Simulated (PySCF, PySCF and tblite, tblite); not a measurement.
# C5H7F3: conformers and averaged spectra, part 4 of 4

PySCF and tblite. Atoms count from 0. The steps go on from the part before.

## 17. Couplings, conformer 4: B3LYP/pcJ-1+6-31G*

The job: settings as JSON, then the geometry in Å.

```
{"job": {"xc": "B3LYP", "basis": {"default": "6-31G*", "H": "pcJ-1", "F": "pcJ-1"}, "nuclei": ["H", "F", "P", "Si", "B"], "kind": "j"}, "charge": 0, "multiplicity": 1}
C      2.482498    -0.111094    -0.249873
C      1.065832    -0.088047     0.200303
F      0.907791     0.555538     1.376624
C      0.018000    -0.612721    -0.421631
C     -1.392557    -0.569846     0.096472
F     -1.467290    -1.127056     1.359838
C     -1.951136     0.855341     0.199528
F     -2.114184     1.371403    -1.057980
H      2.573741    -0.616630    -1.204901
H      2.853319     0.909484    -0.339785
H      3.094232    -0.621435     0.493474
H      0.175527    -1.115777    -1.359984
H     -2.048471    -1.174378    -0.542006
H     -2.933013     0.841057     0.683051
H     -1.268704     1.512150     0.744958
```

Standard output:

```text
coarse grid: 13032 points
cycle   1  E = -494.1614281864  dE =  9.018e-01  |g| = 8.049e-01  |ddm| = 3.282e+00
cycle   2  E = -494.0611390833  dE =  1.003e-01  |g| = 1.174e+00  |ddm| = 1.174e+00
cycle   3  E = -494.2662262197  dE = -2.051e-01  |g| = 9.180e-02  |ddm| = 6.999e-01
cycle   4  E = -494.2678253582  dE = -1.599e-03  |g| = 3.780e-02  |ddm| = 1.037e-01
cycle   5  E = -494.2681600258  dE = -3.347e-04  |g| = 8.789e-03  |ddm| = 3.636e-02
cycle   6  E = -494.2681714473  dE = -1.142e-05  |g| = 5.022e-03  |ddm| = 1.013e-02
cycle   7  E = -494.2681771329  dE = -5.686e-06  |g| = 8.174e-04  |ddm| = 4.301e-03
final grid: 128456 points
cycle   8  E = -494.2565174019  dE = -1.313e-04  |g| = 1.025e-02  |ddm| = 2.399e-02
cycle   9  E = -494.2564934303  dE =  2.397e-05  |g| = 1.597e-02  |ddm| = 1.683e-02
cycle  10  E = -494.2565365646  dE = -4.313e-05  |g| = 1.423e-03  |ddm| = 1.055e-02
cycle  11  E = -494.2565369583  dE = -3.938e-07  |g| = 4.773e-04  |ddm| = 1.487e-03
cycle  12  E = -494.2565370016  dE = -4.321e-08  |g| = 2.346e-04  |ddm| = 5.454e-04
cycle  13  E = -494.2565370144  dE = -1.287e-08  |g| = 2.520e-05  |ddm| = 1.987e-04
cycle  14  E = -494.2565370145  dE = -1.194e-10  |g| = 1.036e-05  |ddm| = 2.388e-05
converged SCF energy = -494.2565370145

Indirect spin-spin couplings (Hz)
  i      j    bonds     total        FC       PSO       DSO        SD
  2 F    5 F    4      5.573    13.982    -6.083     0.524    -2.850
  2 F    7 F    5      3.927     2.666     1.778    -0.381    -0.135
  2 F    8 H    3     44.337    46.772    -0.509    -2.042     0.117
  2 F    9 H    3      0.961     0.598     0.726    -0.141    -0.222
  2 F   10 H    3      0.056    -0.330     0.789    -0.190    -0.213
  2 F   11 H    3     33.209    39.980    -5.150    -2.180     0.558
  2 F   12 H    4     -2.460    -0.899     0.380    -1.530    -0.410
  2 F   13 H    5     -0.307     0.202     0.124    -0.572    -0.061
  2 F   14 H    5      3.642     3.186    -1.932     2.141     0.247
  5 F    7 F    3    -51.005   -37.182   -31.806    -1.346    19.329
  5 F    9 H    5      8.228     8.348     0.840    -1.000     0.041
  5 F   10 H    5      8.398     8.469     0.453    -0.475    -0.049
  5 F   11 H    3     11.743    12.275     1.401    -1.400    -0.534
  5 F   12 H    2     52.125    47.260     9.343    -0.693    -3.785
  5 F   13 H    3      2.313     1.631     1.051     0.319    -0.688
  5 F   14 H    3     -0.760    -1.183     0.889    -0.039    -0.428
  7 F    9 H    6      1.052     1.070     0.220    -0.206    -0.033
  7 F   10 H    6      0.964     1.115     0.706    -0.831    -0.026
  7 F   11 H    4      0.656     0.609     0.227    -0.128    -0.052
  7 F   12 H    3      5.523     4.879     1.006     0.175    -0.536
  7 F   13 H    2     52.262    46.192    10.614    -1.122    -3.422
  7 F   14 H    2     52.434    46.732    10.067    -0.934    -3.430
  8 H    9 H    2    -14.401   -13.833     2.100    -2.668         -
  8 H   10 H    2    -14.498   -13.932     2.111    -2.677         -
  8 H   11 H    4      1.073     0.604    -1.246     1.715         -
  8 H   12 H    5     -0.225    -0.044     0.403    -0.585         -
  8 H   13 H    6     -0.294     0.016     0.760    -1.070         -
  8 H   14 H    6     -0.238    -0.013     0.453    -0.678         -
  9 H   10 H    2    -19.757   -19.332     2.036    -2.460         -
  9 H   11 H    4     -2.224    -1.831     0.688    -1.081         -
  9 H   12 H    5     -0.324     0.038     0.798    -1.160         -
  9 H   13 H    6      0.420     0.687     0.676    -0.943         -
 10 H   11 H    4     -2.755    -2.374     0.668    -1.050         -
 10 H   14 H    6     -0.298    -0.108     0.563    -0.753         -
 11 H   12 H    3      7.757     7.502    -0.450     0.705         -
 11 H   13 H    4     -0.220     0.303     1.210    -1.734         -
 11 H   14 H    4     -0.686    -0.198     0.902    -1.390         -
 12 H   13 H    3      3.988     4.041     0.069    -0.122         -
 12 H   14 H    3     10.515    11.443     1.667    -2.595         -
 13 H   14 H    2     -8.748    -8.183     1.232    -1.798         -
```

Wall time 28 s (1 thread of AMD EPYC 9R45, shared host).

In short: HOMO -7.19 eV, LUMO -0.18 eV; dipole 2.08 D.

## 18. Couplings, conformer 5: B3LYP/pcJ-1+6-31G*

The job: settings as JSON, then the geometry in Å.

```
{"job": {"xc": "B3LYP", "basis": {"default": "6-31G*", "H": "pcJ-1", "F": "pcJ-1"}, "nuclei": ["H", "F", "P", "Si", "B"], "kind": "j"}, "charge": 0, "multiplicity": 1}
C      2.479891     0.315403    -0.307966
C      1.012578     0.310364    -0.058591
F      0.586854     1.479024     0.474781
C      0.170681    -0.674765    -0.330819
C     -1.307676    -0.764933    -0.085077
F     -1.514913    -1.827731     0.785433
C     -1.974376     0.479460     0.489779
F     -3.336082     0.364856     0.377276
H      2.731666     1.118059    -1.000448
H      3.006532     0.507731     0.626033
H      2.804717    -0.633613    -0.719250
H      0.589289    -1.582484    -0.738431
H     -1.824125    -1.050693    -1.013889
H     -1.741785     0.596227     1.551725
H     -1.687666     1.371084    -0.072467
```

Standard output:

```text
coarse grid: 13032 points
cycle   1  E = -494.1585211843  dE =  9.046e-01  |g| = 8.187e-01  |ddm| = 3.271e+00
cycle   2  E = -494.0403127766  dE =  1.182e-01  |g| = 1.233e+00  |ddm| = 1.216e+00
cycle   3  E = -494.2666267632  dE = -2.263e-01  |g| = 1.022e-01  |ddm| = 7.453e-01
cycle   4  E = -494.2686188391  dE = -1.992e-03  |g| = 4.070e-02  |ddm| = 1.134e-01
cycle   5  E = -494.2689739361  dE = -3.551e-04  |g| = 9.274e-03  |ddm| = 3.748e-02
cycle   6  E = -494.2689855750  dE = -1.164e-05  |g| = 5.021e-03  |ddm| = 1.062e-02
cycle   7  E = -494.2689912572  dE = -5.682e-06  |g| = 8.920e-04  |ddm| = 4.520e-03
final grid: 128456 points
cycle   8  E = -494.2575777502  dE = -1.324e-04  |g| = 9.180e-03  |ddm| = 2.423e-02
cycle   9  E = -494.2575599403  dE =  1.781e-05  |g| = 1.398e-02  |ddm| = 1.465e-02
cycle  10  E = -494.2575935423  dE = -3.360e-05  |g| = 1.328e-03  |ddm| = 8.790e-03
cycle  11  E = -494.2575938588  dE = -3.166e-07  |g| = 3.893e-04  |ddm| = 1.238e-03
cycle  12  E = -494.2575938838  dE = -2.498e-08  |g| = 2.261e-04  |ddm| = 4.736e-04
cycle  13  E = -494.2575938962  dE = -1.242e-08  |g| = 2.235e-05  |ddm| = 1.979e-04
cycle  14  E = -494.2575938963  dE = -1.008e-10  |g| = 8.368e-06  |ddm| = 2.167e-05
converged SCF energy = -494.2575938963

Indirect spin-spin couplings (Hz)
  i      j    bonds     total        FC       PSO       DSO        SD
  2 F    5 F    4     19.844    14.443     4.326    -0.635     1.710
  2 F    7 F    5      9.394     3.871     2.196    -0.560     3.887
  2 F    8 H    3      0.311    -0.128     0.896    -0.207    -0.250
  2 F    9 H    3      0.862     0.461     0.834    -0.160    -0.273
  2 F   10 H    3     45.350    47.614    -0.308    -2.066     0.110
  2 F   11 H    3     37.430    43.998    -4.914    -2.160     0.508
  2 F   12 H    4      2.028     2.949     0.141    -0.967    -0.095
  2 F   13 H    5      2.908     2.898    -1.314     1.209     0.115
  2 F   14 H    5      8.576     8.963    -2.835     2.023     0.425
  5 F    7 F    3    -11.724    -5.414    -4.795    -0.212    -1.303
  5 F    8 H    5      9.186     9.085     0.815    -0.965     0.251
  5 F    9 H    5     10.575    10.661     0.527    -0.553    -0.060
  5 F   11 H    3      8.051     6.293     1.702     0.065    -0.008
  5 F   12 H    2     56.592    52.736     8.375    -0.602    -3.917
  5 F   13 H    3     19.729    18.603     1.160     0.406    -0.440
  5 F   14 H    3     36.234    37.660     0.617    -1.878    -0.166
  7 F    9 H    6     -0.328    -0.163     0.606    -0.788     0.016
  7 F   11 H    4      3.236     3.317     1.117    -1.297     0.100
  7 F   12 H    3     21.995    21.048     1.161     0.449    -0.663
  7 F   13 H    2     55.566    50.023     9.961    -0.965    -3.453
  7 F   14 H    2     53.413    48.549     9.412    -0.923    -3.625
  8 H    9 H    2    -19.525   -19.101     2.049    -2.472         -
  8 H   10 H    2    -14.533   -13.966     2.120    -2.687         -
  8 H   11 H    4     -2.428    -2.048     0.652    -1.032         -
  8 H   12 H    5      2.886     3.138     0.485    -0.736         -
  8 H   13 H    6     -0.172     0.039     0.620    -0.830         -
  9 H   10 H    2    -14.486   -13.912     2.111    -2.685         -
  9 H   11 H    4     -2.144    -1.754     0.670    -1.059         -
  9 H   12 H    5      1.410     1.787     0.822    -1.199         -
 10 H   11 H    4      1.197     0.688    -1.329     1.838         -
 10 H   12 H    5     -0.165     0.022     0.383    -0.570         -
 10 H   13 H    6     -0.247     0.003     0.559    -0.810         -
 10 H   14 H    6     -0.261    -0.004     0.562    -0.819         -
 11 H   12 H    3      5.724     5.688    -0.019     0.055         -
 11 H   13 H    4     -0.663    -0.169     1.018    -1.512         -
 11 H   14 H    4     -0.641    -0.128     0.913    -1.426         -
 12 H   13 H    3      8.492     9.407     1.685    -2.600         -
 12 H   14 H    3      0.492     0.643     0.193    -0.344         -
 13 H   14 H    2    -12.140   -11.597     1.134    -1.677         -
```

It took 27 s on 1 thread of AMD EPYC 9R45, shared host.

In short: HOMO -7.41 eV, LUMO -0.10 eV; dipole 3.89 D.

## 19. Boltzmann average: properties at WP04/pcSseg-1 in dimethylsulfoxide

The job: settings as JSON, then the geometry in Å.

```
{"job": {"study": "conf", "smiles": "C/C(F)=C/[C@@H](F)CF", "search": {"seed": 5590, "n_embed": 90, "ff_keep": 18, "window": 3.0, "nmax": 5, "temps": [250, 273.15, 298.15, 323.15, 373.15], "t_ref": 298.15, "order": 0.002}, "level": {"nmr": {"xc": "WP04", "basis": "pcSseg-1", "solvent": "dimethylsulfoxide"}, "sp": {"xc": "B3LYP", "basis": "def2-SVP", "solvent": "dimethylsulfoxide"}, "j": {"xc": "B3LYP", "basis": {"default": "6-31G*", "H": "pcJ-1", "F": "pcJ-1"}, "nuclei": ["H", "F", "P", "Si", "B"]}}, "kind": "conf"}, "charge": 0, "multiplicity": 1}
C      2.494822     0.142645    -0.276308
C      1.113303    -0.337958    -0.018374
F      0.865971    -1.556060    -0.566015
C      0.148959     0.270617     0.652563
C     -1.228283    -0.296989     0.819268
F     -1.767407     0.140523     2.010968
C     -2.154608     0.109713    -0.333251
F     -2.000445     1.431978    -0.653777
H      3.214077    -0.560364     0.142933
H      2.670106     0.197022    -1.350310
H      2.643211     1.121868     0.165216
H      0.314388     1.242854     1.083857
H     -1.209143    -1.393374     0.875789
H     -1.908069    -0.468677    -1.228265
H     -3.201296    -0.035807    -0.049512
```

Standard output:

```text
conformer  sym    E(xTB)   E(DFT)   G(298.15 K)  weight  dipole/D
    1     C1      0.000    0.000    0.063   0.3109    2.173
    2     C1      0.841    0.091    0.000   0.3458    2.196
    3     C1      1.016    0.407    0.150   0.2684    4.248
    4     C1      1.750    1.701    1.980   0.0122    2.277
    5     C1      2.376    1.087    1.011   0.0628    4.287

mean shielding (ppm) by class
class atoms           250 K   273.15 K   298.15 K   323.15 K   373.15 K
  0 C  0            153.341    153.332    153.321     153.31    153.288
  1 C  1              1.142      1.139      1.132      1.123      1.101
  2 F  2            277.643    277.578     277.51    277.445    277.324
  3 C  3              63.89     63.935     63.979     64.021     64.094
  4 C  4             80.173     80.115     80.059     80.011     79.932
  5 F  5            389.537     389.32    389.099    388.892    388.515
  6 C  6             83.448     83.419     83.395     83.377     83.354
  7 F  7             422.58    422.433    422.299    422.185    422.007
  8 H  8,9,10        29.762     29.762     29.763     29.763     29.764
  9 H  11            26.762     26.764     26.766     26.767      26.77
 10 H  12            26.158     26.159     26.161     26.163     26.167
 11 H  13            26.957     26.953     26.949     26.945     26.938
 12 H  14            27.052     27.049     27.045     27.041     27.033
```

The search (ETKDG, MMFF94s, GFN2-xTB) embedded 90 structures, kept 8 distinct ones after the force field and 7 after xTB; 5 were carried on (window 3.0 kcal/mol at the search's own energies). Energies: B3LYP/def2-SVP in dimethylsulfoxide with D3(BJ).

Conformer by conformer (298 K):

```
no.  group  mirror pair  ΔE xTB  ΔE DFT    ΔG  weight (%)  μ (D)  C1–C3–C4–F5 (°)  F5–C4–C6–F7 (°)     A, B, C (GHz)
  1     C1           no    0.00    0.00  0.06        31.1   2.17              127             -174  2.75, 1.23, 1.03
  2     C1           no    0.84    0.09  0.00        34.6   2.20              150               78  3.02, 1.16, 1.08
  3     C1           no    1.02    0.41  0.15        26.8   4.25              140              -79  3.53, 1.03, 0.91
  4     C1           no    1.75    1.70  1.98         1.2   2.28              -56             -170  2.84, 1.32, 1.13
  5     C1           no    2.38    1.09  1.01         6.3   4.29             -118              -72  3.62, 1.14, 0.92
```

Energies in kcal/mol. ΔG holds xTB vibrations and rotation, symmetry numbers and mirror pairs.

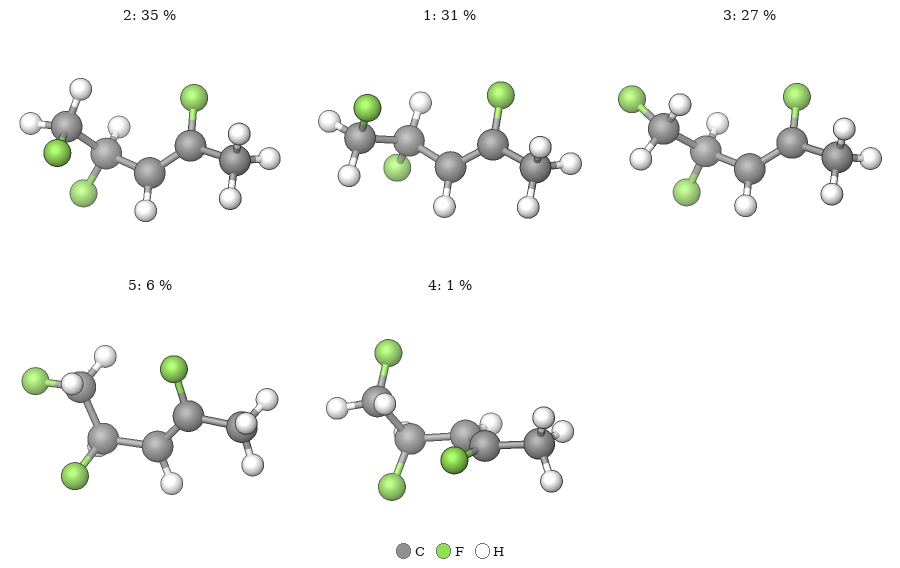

The conformers with their weights.

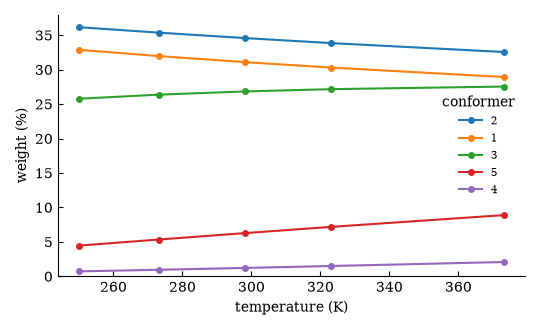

Weights against temperature.

Other ways of weighting, at the same temperature:

```
                                  scheme    2   1   3   5   4  mean μ (D)
                         DFT free energy   35  31  27   6   1        2.87
            DFT energy, symmetry counted   33  39  20   6   2        2.72
                        DFT energy alone   33  39  20   6   2        2.72
            xTB energy, symmetry counted   16  67  12   1   4        2.46
                         xTB free energy   19  59  18   1   2        2.59
                   lowest conformer only  100   0   0   0   0        2.20
                           equal weights   20  20  20  20  20        3.04
conformers found from three starts alone   97   0   0   0   3        2.20
```

Shifts against references run at the same level (¹H TMS 31.98, ¹³C TMS 175.9 ppm of shielding), by class of atoms, at 298 K:

```
      atoms                                environment      no. 2      no. 1      no. 3    average
         C1            fully substituted alkene carbon      172.5      177.5      174.3      174.8
         C3                                  alkene CH      112.4      113.0      111.0      112.0
         C4                 allylic sp3 CH bonded to F       97.3       91.8       98.2       95.9
         C6                        sp3 CH2 bonded to F       94.3       88.6       95.0       92.5
         C0                      allylic methyl carbon       22.4       22.8       22.5       22.6
        H12  hydrogen on an allylic sp3 CH bonded to F       5.71       5.82       6.01       5.82
        H11                   hydrogen on an alkene CH       5.34       5.19       5.07       5.21
        H13         hydrogen on an sp3 CH2 bonded to F       4.84       5.08       5.14       5.03
        H14         hydrogen on an sp3 CH2 bonded to F       5.26       4.62       4.76       4.93
H8, H9, H10       hydrogen on an allylic methyl carbon       2.21       2.25       2.18       2.21
         F2                           vinylic fluorine  278.4 (σ)  278.4 (σ)  276.4 (σ)  277.5 (σ)
         F5                  fluorine on an sp3 carbon  390.3 (σ)  393.8 (σ)  386.0 (σ)  389.1 (σ)
         F7                  fluorine on an sp3 carbon  428.9 (σ)  424.2 (σ)  412.1 (σ)  422.3 (σ)
```

Couplings (Hz, B3LYP/pcJ-1+6-31G*; one pair named for each class), from conformers that hold 100 % of the weight:

```
   pair  bonds  no. 2  no. 1  no. 3  average
 F5–H12      2   53.9   53.1   56.6     54.5
 F7–H14      2   55.7   52.4   54.2     54.1
 F7–H13      2   52.1   52.6   53.9     53.0
  H8–H9      2  -16.1  -16.2  -16.2    -16.2
H13–H14      2  -11.2   -8.7  -11.4    -10.5
 F2–H11      3   32.1   26.1   29.4     29.8
  F5–F7      3   -3.8  -54.0   -8.1    -21.6
 F5–H13      3   37.1    0.8   23.3     20.6
 F7–H12      3   28.6    3.4   19.7     17.7
 F5–H14      3   17.8    0.6   33.8     17.6
  F2–H8      3   15.3   14.9   15.0     15.1
 F5–H11      3   15.8    9.9   15.5     13.4
H11–H12      3    6.6    9.0    8.3      7.8
 F2–H12      4    4.0    2.3    3.7      3.2
  F2–F5      4   -2.0    5.6   -0.5      2.2
 H8–H11      4   -1.3   -1.3   -1.3     -1.3
 F7–H11      4    1.1    0.2    0.0      0.7
```

Effective distances for nuclear Overhauser effects, ⟨r⁻⁶⟩^(−1/6) over all pairs of two classes (Å): H13···H14 1.80; H12···H13 2.57; H12···H14 2.71; H8···H11 2.88; H11···H12 2.98; H11···H14 3.04; H11···H13 3.43.

## 20. What came out

What follows sums up all 4 parts.

| quantity | value |
| --- | --- |
| conformers | 5; the first in weight is no. 2 (C1), 35 % at 298 K |
| root-mean-square dipole | 3.03 D |
| averaged ¹³C shifts (WP04/pcSseg-1 in dimethylsulfoxide) | 174.8, 112.0, 95.9, 92.5, 22.6 ppm |
| averaged ¹H shifts (WP04/pcSseg-1 in dimethylsulfoxide) | 5.82, 5.21, 5.03, 4.93, 2.21 ppm |

What this shows: At 298 K conformer 2 holds 35 % of the ensemble (36 % at 250 K, 33 % at 373 K). It is not the lowest in DFT energy (no. 1 is): thermal terms favour it. Among conformers over 5 %, H14 differs by 0.74 ppm, while the average moves by 0.02 ppm from 250 to 373 K. Among vicinal couplings, F5–F7 differs most between the conformers listed (-3.8 for no. 2, -54.0 for no. 1, -8.1 for no. 3; average -21.6 Hz).
